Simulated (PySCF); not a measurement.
# Geometry relaxation of AlNH₂Cl

System: AlNH₂Cl, multiplicity 2.
Method: PBE0/def2-TZVP, UKS, dispersion D4 (PySCF 2.14.0).

The atoms were displaced at random from an optimised geometry. Figures and captions count atoms from 1; the log counts them from 0 in places.

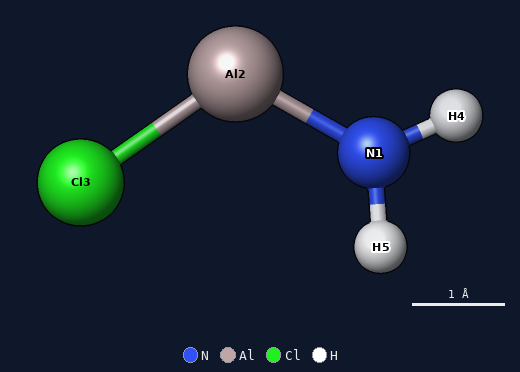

*The starting structure (ball-and-stick view, seen on its broad side; atoms are numbered from 1 in the order of the input). Sticks mark near contacts.*

## Input (input.py)
```python
from pyscf import gto, dft
from pyscf.geomopt.geometric_solver import kernel as optimise

mol = gto.M(
    atom='input.xyz',
    max_memory=1860,
    verbose=3,
    spin=1,
    basis='def2-tzvp',
)

myscf = dft.UKS(mol)
myscf.xc = 'pbe0'
myscf = myscf.density_fit(auxbasis='def2-universal-jkfit')
myscf.max_cycle = 100
myscf.conv_tol = 1e-09
myscf.disp = 'd4'
myscf.grids.level = 4
converged, mol_eq = optimise(myscf, maxsteps=100)
print('converged:', converged)
print(mol_eq.tostring())

myscf.reset(mol_eq)
mol = mol_eq
myscf.kernel()
e_final = myscf.e_tot
print('E = %.10f Eh' % e_final)
```

## File input.xyz
```
5

N     -0.480731     0.470363    -0.196791
Al     0.411417    -0.341862     1.061681
Cl     1.881962    -1.646470     0.397940
H     -1.269285     1.069932    -0.055776
H     -0.339241     0.296696    -1.207257
```

Run on 1 thread of Arm Neoverse V1, 24 GiB of memory available, shared host.

Command:
```bash
OMP_NUM_THREADS=1 python input.py
```

## Output
```
#|     Arguments passed to driver run_optimizer():      |#
customengine              <pyscf.geomopt.geometric_solver.PySCFEngine object>
maxiter                   100
----------------------------------------------------------
Custom engine selected.
Bonds will be generated from interatomic distances less than 1.20 times sum of covalent radii
15 internal coordinates being used (instead of 15 Cartesians)
Internal coordinate system (atoms numbered from 1):
Distance 1-2
Distance 1-4
Distance 1-5
Distance 2-3
Angle 2-1-5
Angle 4-1-5
Angle 1-2-3
Out-of-Plane 1-2-4-5
Dihedral 4-1-2-3
Dihedral 5-1-2-3
Translation-X 1-5
Translation-Y 1-5
Translation-Z 1-5
Rotation-A 1-5
Rotation-B 1-5
Rotation-C 1-5
<class 'geometric.internal.Distance'> : 4
<class 'geometric.internal.Angle'> : 3
<class 'geometric.internal.OutOfPlane'> : 1
<class 'geometric.internal.Dihedral'> : 2
<class 'geometric.internal.TranslationX'> : 1
<class 'geometric.internal.TranslationY'> : 1
<class 'geometric.internal.TranslationZ'> : 1
<class 'geometric.internal.RotationA'> : 1
<class 'geometric.internal.RotationB'> : 1
<class 'geometric.internal.RotationC'> : 1
> ===== Optimization Info: ====
> Job type: Energy minimization
> Maximum number of optimization cycles: 100
> Initial / maximum trust radius (Angstrom): 0.100 / 0.300
> Convergence Criteria:
> Will converge when all 5 criteria are reached:
>  |Delta-E| < 1.00e-06
>  RMS-Grad  < 3.00e-04
>  Max-Grad  < 4.50e-04
>  RMS-Disp  < 1.20e-03
>  Max-Disp  < 1.80e-03
> === End Optimization Info ===

Geometry optimization cycle 1
Cartesian coordinates (Angstrom)
 Atom        New coordinates             dX        dY        dZ
   N  -0.480731   0.470363  -0.196791    0.000000  0.000000  0.000000
  Al   0.411417  -0.341862   1.061681    0.000000  0.000000  0.000000
  Cl   1.881962  -1.646470   0.397940    0.000000  0.000000  0.000000
   H  -1.269285   1.069932  -0.055776    0.000000  0.000000  0.000000
   H  -0.339241   0.296696  -1.207257    0.000000  0.000000  0.000000

WARN: Mole.unit (angstrom) is changed to Bohr

WARN: HOMO -0.171980747333919 >= LUMO -0.171980747333919

converged SCF energy = -758.371423571058  <S^2> = 0.75195855  2S+1 = 2.0019576
--------------- DFUKS_Scanner gradients ---------------
         x                y                z
0 N     0.0003259911     0.0017968241     0.0286237854
1 Al     0.0028771762    -0.0025268935    -0.0104366153
2 Cl    -0.0098306480     0.0084656040     0.0032273488
3 H     0.0042741313    -0.0042713502    -0.0007726266
4 H     0.0023493256    -0.0034759497    -0.0206507294
----------------------------------------------
cycle 1: E = -758.371423571  dE = -758.371  norm(grad) = 0.0400765
Step    0 : Gradient = 1.792e-02/2.868e-02 (rms/max) Energy = -758.3714235711
Hessian Eigenvalues: 2.30000e-02 3.11198e-02 5.00000e-02 ... 3.11369e-01 4.20235e-01 4.75804e-01

Geometry optimization cycle 2
Cartesian coordinates (Angstrom)
 Atom        New coordinates             dX        dY        dZ
   N  -0.496253   0.471458  -0.206629   -0.015522  0.001095 -0.009838
  Al   0.413877  -0.352346   1.058712    0.002460 -0.010484 -0.002969
  Cl   1.916877  -1.668372   0.408995    0.034915 -0.021902  0.011055
   H  -1.277100   1.092899  -0.069776   -0.007815  0.022967 -0.014000
   H  -0.353066   0.305643  -1.191039   -0.013825  0.008947  0.016218
converged SCF energy = -758.372717958827  <S^2> = 0.75202561  2S+1 = 2.0020246
--------------- DFUKS_Scanner gradients ---------------
         x                y                z
0 N     0.0022409801    -0.0007004483     0.0016093362
1 Al     0.0027424122    -0.0025306874    -0.0020708647
2 Cl    -0.0033628728     0.0028457951     0.0011863633
3 H    -0.0007724366     0.0000262690    -0.0013679440
4 H    -0.0008556233     0.0003489226     0.0006353019
----------------------------------------------
cycle 2: E = -758.372717959  dE = -0.00129439  norm(grad) = 0.00713143
Step    1 : Displace = 2.685e-02/4.269e-02 (rms/max) Trust = 1.000e-01 (=) Grad = 3.189e-03/4.562e-03 (rms/max) E (change) = -758.3727179588 (-1.294e-03) Quality = 1.109
Hessian Eigenvalues: 2.29063e-02 3.06263e-02 4.99998e-02 ... 3.12072e-01 4.56583e-01 4.89783e-01

Geometry optimization cycle 3
Cartesian coordinates (Angstrom)
 Atom        New coordinates             dX        dY        dZ
   N  -0.501464   0.468914  -0.216122   -0.005211 -0.002544 -0.009494
  Al   0.409160  -0.352198   1.055355   -0.004717  0.000149 -0.003357
  Cl   1.928545  -1.674377   0.418728    0.011668 -0.006005  0.009732
   H  -1.272365   1.097046  -0.056011    0.004735  0.004147  0.013765
   H  -0.359082   0.310537  -1.201193   -0.006016  0.004894 -0.010154
converged SCF energy = -758.372821141362  <S^2> = 0.75205616  2S+1 = 2.0020551
--------------- DFUKS_Scanner gradients ---------------
         x                y                z
0 N     0.0004793756     0.0004867523    -0.0016960124
1 Al     0.0008319918    -0.0009217686     0.0002108379
2 Cl    -0.0008156953     0.0006769189     0.0002007010
3 H    -0.0004698948    -0.0000004257     0.0003984776
4 H    -0.0000322235    -0.0002520277     0.0008791679
----------------------------------------------
cycle 3: E = -758.372821141  dE = -0.000103183  norm(grad) = 0.00270378
Step    2 : Displace = 1.278e-02/1.627e-02 (rms/max) Trust = 1.414e-01 (+) Grad = 1.209e-03/1.828e-03 (rms/max) E (change) = -758.3728211414 (-1.032e-04) Quality = 1.112
Hessian Eigenvalues: 2.24660e-02 2.72037e-02 4.99971e-02 ... 3.15589e-01 4.52435e-01 4.84265e-01

Geometry optimization cycle 4
Cartesian coordinates (Angstrom)
 Atom        New coordinates             dX        dY        dZ
   N  -0.506107   0.465582  -0.215331   -0.004644 -0.003332  0.000792
  Al   0.408494  -0.353076   1.054563   -0.000666 -0.000879 -0.000793
  Cl   1.933710  -1.676144   0.420547    0.005165 -0.001767  0.001819
   H  -1.270101   1.101732  -0.056847    0.002263  0.004686 -0.000836
   H  -0.360759   0.312540  -1.201705   -0.001677  0.002003 -0.000512
converged SCF energy = -758.372836674084  <S^2> = 0.75206381  2S+1 = 2.0020627
--------------- DFUKS_Scanner gradients ---------------
         x                y                z
0 N    -0.0000468442     0.0007118164    -0.0005290997
1 Al     0.0001002950    -0.0002726097     0.0003577112
2 Cl     0.0000654971    -0.0000515012    -0.0000436865
3 H    -0.0000921967    -0.0001680049     0.0000700047
4 H    -0.0000327410    -0.0002305745     0.0001390991
----------------------------------------------
cycle 4: E = -758.372836674  dE = -1.55327e-05  norm(grad) = 0.00106076
Step    3 : Displace = 4.536e-03/5.919e-03 (rms/max) Trust = 2.000e-01 (+) Grad = 4.744e-04/8.882e-04 (rms/max) E (change) = -758.3728366741 (-1.553e-05) Quality = 1.316
Hessian Eigenvalues: 1.55582e-02 2.32724e-02 4.99901e-02 ... 3.08395e-01 4.52243e-01 4.93342e-01

Geometry optimization cycle 5
Cartesian coordinates (Angstrom)
 Atom        New coordinates             dX        dY        dZ
   N  -0.509704   0.461366  -0.215069   -0.003596 -0.004216  0.000261
  Al   0.408406  -0.352732   1.053847   -0.000088  0.000345 -0.000716
  Cl   1.935674  -1.676277   0.421677    0.001965 -0.000133  0.001130
   H  -1.267545   1.104693  -0.056421    0.002556  0.002961  0.000425
   H  -0.361017   0.314606  -1.202220   -0.000257  0.002066 -0.000515
converged SCF energy = -758.372842743433  <S^2> = 0.75206496  2S+1 = 2.0020639
--------------- DFUKS_Scanner gradients ---------------
         x                y                z
0 N    -0.0000015399     0.0004181809     0.0001572254
1 Al    -0.0003281972     0.0001443393     0.0001140466
2 Cl     0.0003331237    -0.0002661214    -0.0001128489
3 H     0.0000155783    -0.0001420755    -0.0000197707
4 H    -0.0000243106    -0.0001656371    -0.0001432853
----------------------------------------------
cycle 5: E = -758.372842743  dE = -6.06935e-06  norm(grad) = 0.000777852
Step    4 : Displace = 3.355e-03/5.797e-03 (rms/max) Trust = 2.828e-01 (+) Grad = 3.479e-04/4.468e-04 (rms/max) E (change) = -758.3728427434 (-6.069e-06) Quality = 1.430
Hessian Eigenvalues: 8.25780e-03 2.31386e-02 4.99824e-02 ... 3.21610e-01 4.59265e-01 5.06252e-01

Geometry optimization cycle 6
Cartesian coordinates (Angstrom)
 Atom        New coordinates             dX        dY        dZ
   N  -0.513015   0.456914  -0.215100   -0.003312 -0.004453 -0.000031
  Al   0.409203  -0.351755   1.053495    0.000797  0.000976 -0.000352
  Cl   1.936070  -1.675889   0.422504    0.000395  0.000388  0.000827
   H  -1.265169   1.106799  -0.055711    0.002376  0.002106  0.000711
   H  -0.360516   0.317078  -1.202672    0.000501  0.002473 -0.000452
converged SCF energy = -758.372846183924  <S^2> = 0.75206438  2S+1 = 2.0020633
--------------- DFUKS_Scanner gradients ---------------
         x                y                z
0 N     0.0000981182     0.0000595032     0.0003706348
1 Al    -0.0003848141     0.0002601580    -0.0000745194
2 Cl     0.0002770908    -0.0002166989    -0.0000865598
3 H     0.0000379775    -0.0000591496    -0.0000450785
4 H    -0.0000330023    -0.0000554954    -0.0001674437
----------------------------------------------
cycle 6: E = -758.372846184  dE = -3.44049e-06  norm(grad) = 0.000736386
Step    5 : Displace = 3.161e-03/5.920e-03 (rms/max) Trust = 3.000e-01 (+) Grad = 3.293e-04/4.704e-04 (rms/max) E (change) = -758.3728461839 (-3.440e-06) Quality = 1.340
Hessian Eigenvalues: 6.47184e-03 2.29329e-02 4.99715e-02 ... 3.34582e-01 4.57685e-01 4.96099e-01

Geometry optimization cycle 7
Cartesian coordinates (Angstrom)
 Atom        New coordinates             dX        dY        dZ
   N  -0.514441   0.454960  -0.215203   -0.001426 -0.001953 -0.000102
  Al   0.410269  -0.350838   1.053603    0.001066  0.000918  0.000109
  Cl   1.935441  -1.675575   0.422677   -0.000629  0.000314  0.000173
   H  -1.264410   1.107367  -0.055352    0.000759  0.000568  0.000359
   H  -0.359712   0.318535  -1.202770    0.000804  0.001457 -0.000098
converged SCF energy = -758.372847194431  <S^2> = 0.75206367  2S+1 = 2.0020626
--------------- DFUKS_Scanner gradients ---------------
         x                y                z
0 N     0.0000932951    -0.0000662140     0.0001913816
1 Al    -0.0001695469     0.0001203857    -0.0000722261
2 Cl     0.0000938136    -0.0000693372    -0.0000259419
3 H     0.0000130025    -0.0000034530    -0.0000296997
4 H    -0.0000348887     0.0000068066    -0.0000655200
----------------------------------------------
cycle 7: E = -758.372847194  dE = -1.01051e-06  norm(grad) = 0.000345068
Step    6 : Displace = 1.530e-03/2.737e-03 (rms/max) Trust = 3.000e-01 (=) Grad = 1.543e-04/2.230e-04 (rms/max) E (change) = -758.3728471944 (-1.011e-06) Quality = 1.270
Hessian Eigenvalues: 6.65663e-03 2.17477e-02 4.98420e-02 ... 3.11233e-01 4.52266e-01 4.89985e-01

Geometry optimization cycle 8
Cartesian coordinates (Angstrom)
 Atom        New coordinates             dX        dY        dZ
   N  -0.514594   0.454890  -0.215202   -0.000153 -0.000070  0.000000
  Al   0.410866  -0.350307   1.053784    0.000597  0.000531  0.000181
  Cl   1.934939  -1.675475   0.422536   -0.000501  0.000100 -0.000140
   H  -1.264558   1.107325  -0.055315   -0.000148 -0.000042  0.000037
   H  -0.359143   0.318974  -1.202658    0.000568  0.000439  0.000112
converged SCF energy = -758.372847335137  <S^2> = 0.75206346  2S+1 = 2.0020624
--------------- DFUKS_Scanner gradients ---------------
         x                y                z
0 N     0.0000414321    -0.0000416839     0.0000324031
1 Al    -0.0000200279     0.0000088835    -0.0000197444
2 Cl     0.0000012921     0.0000013370     0.0000033446
3 H    -0.0000047755     0.0000072617    -0.0000107688
4 H    -0.0000222435     0.0000123567    -0.0000069827
----------------------------------------------
cycle 8: E = -758.372847335  dE = -1.40706e-07  norm(grad) = 7.92236e-05
```

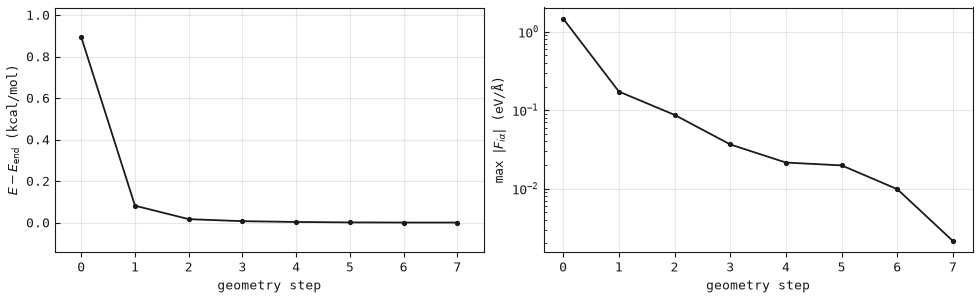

*Progress of the relaxation, step by step (steps are counted from 0).*

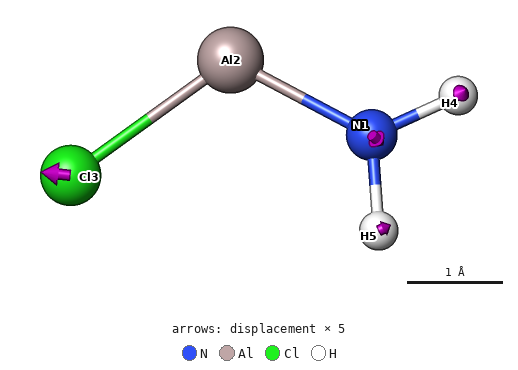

*The starting structure with the displacements as pink arrows, magnified 5 times (ball-and-stick view, seen at a tilt). The two geometries are laid on each other by the best rigid fit.*

Over 7 geometry steps the energy falls by 0.89 kcal/mol. Largest force component: 1.5 eV/Å at the start, 0.0021 eV/Å at the end. Cl3 moves most after the best rigid fit: 0.065 Å. Largest moves by element: Cl 0.065 Å, N 0.043 Å, H 0.036 Å, Al 0.013 Å. Among the contacts that change: Al2–Cl3 2.075 → 2.116 Å, N1–H5 1.035 → 1.009 Å, N1–Al2 1.743 → 1.765 Å, N1–H4 1.001 → 1.007 Å. (Atoms are counted from 1 in the order of the input.)

```
Step    7 : Displace = 5.112e-04/6.560e-04 (rms/max) Trust = 3.000e-01 (=) Grad = 3.543e-05/6.711e-05 (rms/max) E (change) = -758.3728473351 (-1.407e-07) Quality = 1.085
Hessian Eigenvalues: 6.65663e-03 2.17477e-02 4.98420e-02 ... 3.11233e-01 4.52266e-01 4.89985e-01
Converged! =D

converged: True
N          -0.51459417        0.45488979       -0.21520226
Al          0.41086559       -0.35030734        1.05378434
Cl          1.93493947       -1.67547523        0.42253632
H          -1.26455803        1.10732463       -0.05531478
H          -0.35914331        0.31897446       -1.20265834

WARN: HOMO -0.17360457258286 >= LUMO -0.173604572582857

converged SCF energy = -758.372847335388  <S^2> = 0.75206356  2S+1 = 2.0020625
E = -758.3728473354 Eh
```

## Trajectory as extended XYZ (Å, eV, eV/Å), 8 frames, from step=0 to step=7
```
5
Properties=species:S:1:pos:R:3:forces:R:3 step=0 energy=-20636.33772
N    -0.4807    0.4704   -0.1968   -0.0168  -0.0924  -1.4719
Al    0.4114   -0.3419    1.0617   -0.1479   0.1299   0.5367
Cl    1.8820   -1.6465    0.3979    0.5055  -0.4353  -0.1660
H    -1.2693    1.0699   -0.0558   -0.2198   0.2196   0.0397
H    -0.3392    0.2967   -1.2073   -0.1208   0.1787   1.0619
5
Properties=species:S:1:pos:R:3:forces:R:3 step=1 energy=-20636.37295
N    -0.4963    0.4715   -0.2066   -0.1152   0.0360  -0.0828
Al    0.4139   -0.3523    1.0587   -0.1410   0.1301   0.1065
Cl    1.9169   -1.6684    0.4090    0.1729  -0.1463  -0.0610
H    -1.2771    1.0929   -0.0698    0.0397  -0.0014   0.0703
H    -0.3531    0.3056   -1.1910    0.0440  -0.0179  -0.0327
5
Properties=species:S:1:pos:R:3:forces:R:3 step=2 energy=-20636.37575
N    -0.5015    0.4689   -0.2161   -0.0246  -0.0250   0.0872
Al    0.4092   -0.3522    1.0554   -0.0428   0.0474  -0.0108
Cl    1.9285   -1.6744    0.4187    0.0419  -0.0348  -0.0103
H    -1.2724    1.0970   -0.0560    0.0242   0.0000  -0.0205
H    -0.3591    0.3105   -1.2012    0.0017   0.0130  -0.0452
5
Properties=species:S:1:pos:R:3:forces:R:3 step=3 energy=-20636.37618
N    -0.5061    0.4656   -0.2153    0.0024  -0.0366   0.0272
Al    0.4085   -0.3531    1.0546   -0.0052   0.0140  -0.0184
Cl    1.9337   -1.6761    0.4205   -0.0034   0.0026   0.0022
H    -1.2701    1.1017   -0.0568    0.0047   0.0086  -0.0036
H    -0.3608    0.3125   -1.2017    0.0017   0.0119  -0.0072
5
Properties=species:S:1:pos:R:3:forces:R:3 step=4 energy=-20636.37634
N    -0.5097    0.4614   -0.2151    0.0001  -0.0215  -0.0081
Al    0.4084   -0.3527    1.0538    0.0169  -0.0074  -0.0059
Cl    1.9357   -1.6763    0.4217   -0.0171   0.0137   0.0058
H    -1.2675    1.1047   -0.0564   -0.0008   0.0073   0.0010
H    -0.3610    0.3146   -1.2022    0.0013   0.0085   0.0074
5
Properties=species:S:1:pos:R:3:forces:R:3 step=5 energy=-20636.37644
N    -0.5130    0.4569   -0.2151   -0.0050  -0.0031  -0.0191
Al    0.4092   -0.3518    1.0535    0.0198  -0.0134   0.0038
Cl    1.9361   -1.6759    0.4225   -0.0142   0.0111   0.0045
H    -1.2652    1.1068   -0.0557   -0.0020   0.0030   0.0023
H    -0.3605    0.3171   -1.2027    0.0017   0.0029   0.0086
5
Properties=species:S:1:pos:R:3:forces:R:3 step=6 energy=-20636.37646
N    -0.5144    0.4550   -0.2152   -0.0048   0.0034  -0.0098
Al    0.4103   -0.3508    1.0536    0.0087  -0.0062   0.0037
Cl    1.9354   -1.6756    0.4227   -0.0048   0.0036   0.0013
H    -1.2644    1.1074   -0.0554   -0.0007   0.0002   0.0015
H    -0.3597    0.3185   -1.2028    0.0018  -0.0003   0.0034
5
Properties=species:S:1:pos:R:3:forces:R:3 step=7 energy=-20636.37647
N    -0.5146    0.4549   -0.2152   -0.0021   0.0021  -0.0017
Al    0.4109   -0.3503    1.0538    0.0010  -0.0005   0.0010
Cl    1.9349   -1.6755    0.4225   -0.0001  -0.0001  -0.0002
H    -1.2646    1.1073   -0.0553    0.0002  -0.0004   0.0006
H    -0.3591    0.3190   -1.2027    0.0011  -0.0006   0.0004
```

## Summary

- outcome: converged
- total energy: −758.372847 hartree
- dispersion energy: −0.002949 hartree
- basis functions: 117
- ⟨S²⟩: 0.752
- dipole moment: 2.31 D
- wall time: 3.1 min
- peak memory: 1.1 GiB
